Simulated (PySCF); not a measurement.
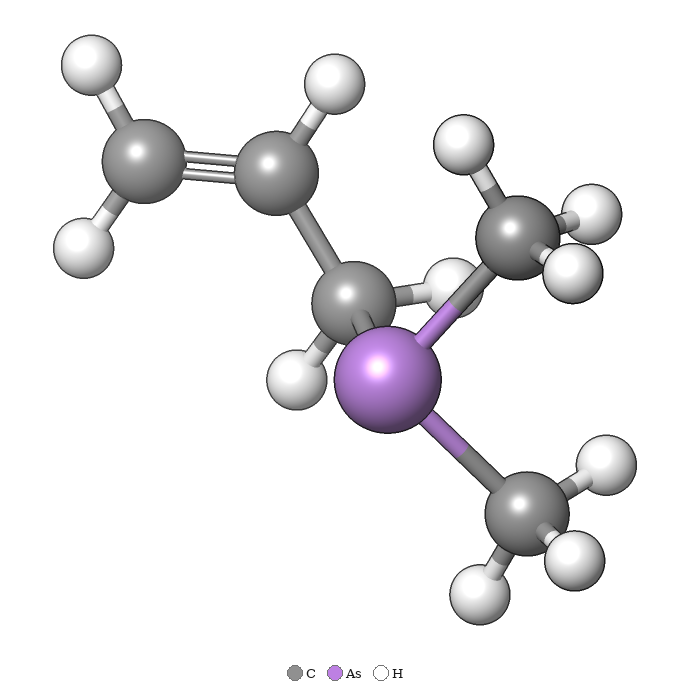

The computed structure is the end point of a GFN2-xTB optimisation. No frequency run is at hand to confirm it as a minimum. Properties computed with B3LYP/pcJ-1 (pcSseg-1 on As), gas phase (PySCF 2.14.0).

Computed properties:

The species is C₅H₁₁As (`C=CC[As](C)C`).
- dipole moment: 1.04 D
- HOMO energy (Kohn–Sham orbital): −6.35 eV
- LUMO energy (Kohn–Sham orbital): −0.08 eV
- HOMO–LUMO gap: 6.28 eV

The geometry is semi-empirical. Around As such bond lengths and angles can be off by a tenth of an ångström or more and by several degrees, and values that hang on the shape move with them.

Cost: the PySCF run behind this (17 atoms in its input) took 3.2 min of wall time on one thread (processor not recorded).
